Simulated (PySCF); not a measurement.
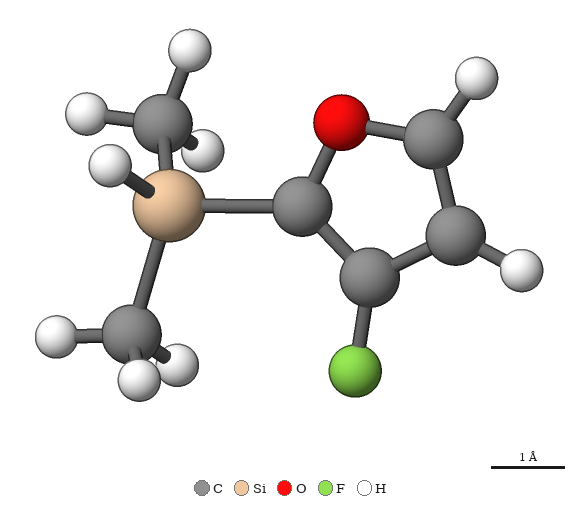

Starting structure of C6H9FOSi. A ball-and-stick model, seen at a tilt.

The start comes from GFN2-xTB. Its atoms were then displaced at random by about 0.01 Å.

Level of theory: PBE0-D3(BJ)/def2-SVP geometry optimisation, gas phase (PySCF 2.14.0, density-fitted response routines).

```xyz
18

C    -1.9197    1.4507   -0.0019
Si   -1.1125   -0.1283    0.5938
C    -1.7565   -1.6459   -0.3571
C     0.7750    0.0505    0.2689
O     1.4112    1.0536    0.8614
C     2.6960    0.9978    0.5042
C     2.9255   -0.0560   -0.3366
C     1.6613   -0.6487   -0.4836
F     1.3728   -1.7259   -1.2074
H    -3.0051    1.4730    0.2280
H    -1.8392    1.6009   -1.0712
H    -1.4967    2.3474    0.4808
H    -1.3119   -0.2742    2.0397
H    -2.8190   -1.7818   -0.1918
H    -1.5659   -1.5602   -1.4162
H    -1.2345   -2.5336   -0.0110
H     3.3669    1.7455    0.9015
H     3.8247   -0.3532   -0.7872
```

Q: Predict the outcome.

A: The largest moves after the best rigid fit, 0.064 Å, are those of H10 and H15. By element the largest moves are H 0.064 Å, C 0.052 Å, Si 0.033 Å, O 0.027 Å, F 0.015 Å. Some distances before and after: Si2–C4 1.923 → 1.873 Å, C4–O5 1.327 → 1.369 Å, C7–H18 1.049 → 1.087 Å, Si2–H13 1.467 → 1.498 Å. Bond angles that change, for instance: Si2–C1–H11 113.5° → 110.8°, C1–Si2–C4 106.9° → 109.5°, H10–C1–H11 105.9° → 108.4°. Over 6 geometry steps the energy falls by 16.7 kJ/mol.

History of the run:

```
step  E − E(0), kJ/mol
   0              0.00
   1            -15.24
   2            -16.10
   3            -16.36
   4            -16.47
   5            -16.68
   6            -16.72
```

Final geometry:

```xyz
18

C    -1.9698    1.4624    0.0009
Si   -1.1068   -0.1039    0.5723
C    -1.7147   -1.6216   -0.3452
C     0.7349    0.0510    0.2703
O     1.4358    1.0637    0.8675
C     2.7215    0.9823    0.4994
C     2.9239   -0.0720   -0.3429
C     1.6372   -0.6603   -0.4793
F     1.3606   -1.7245   -1.2161
H    -3.0461    1.4240    0.2321
H    -1.8532    1.5986   -1.0854
H    -1.5442    2.3445    0.5036
H    -1.3225   -0.2641    2.0460
H    -2.8011   -1.7407   -0.2117
H    -1.5062   -1.5383   -1.4226
H    -1.2210   -2.5327    0.0244
H     3.3911    1.7359    0.9074
H     3.8533   -0.3923   -0.8064
```

After the run, drawn alike:

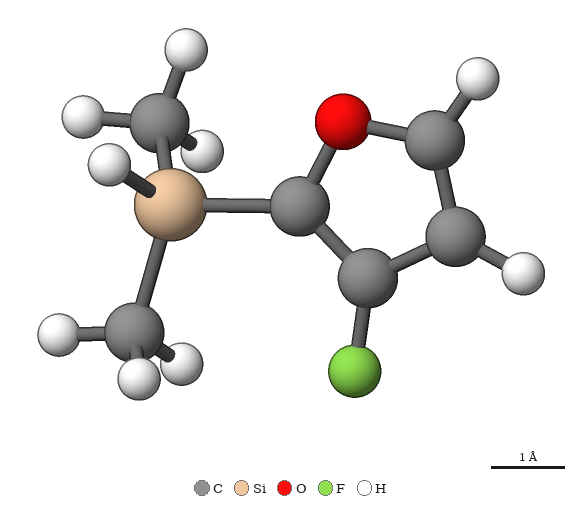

Run time: the PBE0-D3(BJ)/def2-SVP geometry optimisation behind this (18 atoms in its input) took 3.1 min (wall time) on one thread of Arm Neoverse N1, with a peak memory of 0.73 GiB. The host was shared with other jobs.
